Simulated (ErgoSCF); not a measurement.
# LiSH (SMILES [Li][SH]): PW86PBE/6-31G(d) (spherical functions)

Aim: the energy difference between two shapes of LiSH at PW86PBE/6-31G* (spherical functions), from 2 runs. 

The calculation is run with ErgoSCF 3.8.

5 further runs of the same task are left out: 3 that didn't finish, 2 set aside as unsound or not needed.

### 1 The molecule

The species is LiSH (3 atoms), meant as a singlet with charge 0. As SMILES, `[Li][SH]`. The shape comes from GFN2-xTB, which is rough for such elements, and wasn't checked as a minimum.

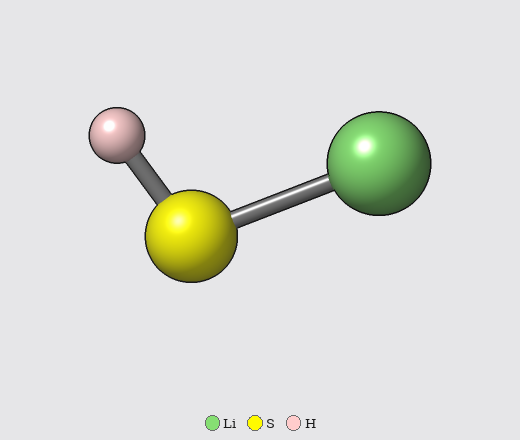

The structure, seen from a chosen angle (lithium green, sulfur yellow, hydrogen pink).

### 2 A single-point energy at PW86PBE/6-31G(d) (spherical functions)

input.ego

```
set_nthreads("env")
XC.type = "GC2"
tmpdir = "."
basis = "6-31G*"
scf.output_mulliken_pop = 1
scf.convergence_threshold = 1e-06
scf.max_number_of_iterations = 80
molecule_inline Angstrom
Li       1.046220      -1.115940       0.443480
S       -0.640040      -0.078440      -0.356350
H       -0.406180       1.194390      -0.087130
EOF
run "Combine pw86x=1 pbec=1"
```

The basis set 6-31G* is read from a file made from the Basis Set Exchange's data (not shown).

Command:

```
$ ergo input.ego
```

The log of the run:

```text
[...]
INDF Weighted mixed functional:
[...]
INSC Energy   1 =       -192.56507275805
[...]
INDE PURIFICATION CONVERGED after 26 iterations
[...]
INDE PURIFICATION CONVERGED after 40 iterations
[...]
INDE PURIFICATION CONVERGED after 32 iterations
[...]
INDE PURIFICATION CONVERGED after 32 iterations
[...]
INDE E(LUMO) - E(HOMO) <=          0.11609238917 =          3.15903485706 eV
[...]
INSC Energy  15 =       -406.41185869129  ( diff     -0.000000000018701 )
[...]
RESC CONVERGED after  15 iterations.
RESC FINAL ENERGY:       -406.41185869129
[...]
INSC SCF: dipole_moment_x [atomic units] =       2.06888438
INSC SCF: dipole_moment_y [atomic units] =      -1.02445550
INSC SCF: dipole_moment_z [atomic units] =       1.00908964
[...]
```

Run time: 6.6 s. Hardware: 1 thread of Intel Xeon at 2.50GHz (Skylake/Cascade Lake), shared host; peak memory 0.27 GiB.

### 3 The distorted shape at the same level

run.inp

```
set_nthreads(1)
molecule_inline Angstrom
Li 0.934961 -1.253637 0.380532
S  -0.740393 -0.116638 -0.294318
H  -0.470193 1.181611 -0.135789
EOF
basis = "6-31G*"
scf.max_number_of_iterations = 80
tmpdir = "."
scf.output_mulliken_pop = 1
scf.convergence_threshold = 1e-06
XC.type = "GC2"
charge = 0
run "Combine pw86x=1 pbec=1"
```

The basis set 6-31G* is read from a file made from the Basis Set Exchange's data (not shown).

Command:

```
$ ergo run.inp
```

The log of the run:

```text
[...]
INDF Weighted mixed functional:
[...]
INSC Energy   1 =       -192.56084074519
[...]
INDE PURIFICATION CONVERGED after 26 iterations
[...]
INDE PURIFICATION CONVERGED after 40 iterations
[...]
INDE PURIFICATION CONVERGED after 32 iterations
[...]
INDE PURIFICATION CONVERGED after 32 iterations
[...]
INDE E(LUMO) - E(HOMO) <=          0.11526633658 =          3.13655682089 eV
[...]
INSC Energy  15 =       -406.41174421537  ( diff     -0.000000000021600 )
[...]
RESC CONVERGED after  15 iterations.
RESC FINAL ENERGY:       -406.41174421537
[...]
INSC SCF: dipole_moment_x [atomic units] =       2.05622465
INSC SCF: dipole_moment_y [atomic units] =      -1.15111512
INSC SCF: dipole_moment_z [atomic units] =       0.83645549
[...]
```

Wall time 6.9 s (1 thread of Intel Xeon at 2.50GHz (Skylake/Cascade Lake), shared host); peak memory 0.27 GiB.

### 4 Outcome

At PW86PBE/6-31G* (spherical functions):

```
                              quantity          value
             first shape: total energy  -406.41186 Eh
            first shape: dipole moment         6.40 D
         distorted shape: total energy  -406.41174 Eh
        distorted shape: dipole moment         6.36 D
energy change with the atoms displaced       0.003 eV
```

In words: With the atoms displaced the energy rises by 0.00 eV (0.1 kcal/mol). The first shape isn't relaxed at this level, so the change isn't measured from a minimum. Mulliken charges (first shape) run from -0.40 on S2 to +0.31 on Li1.
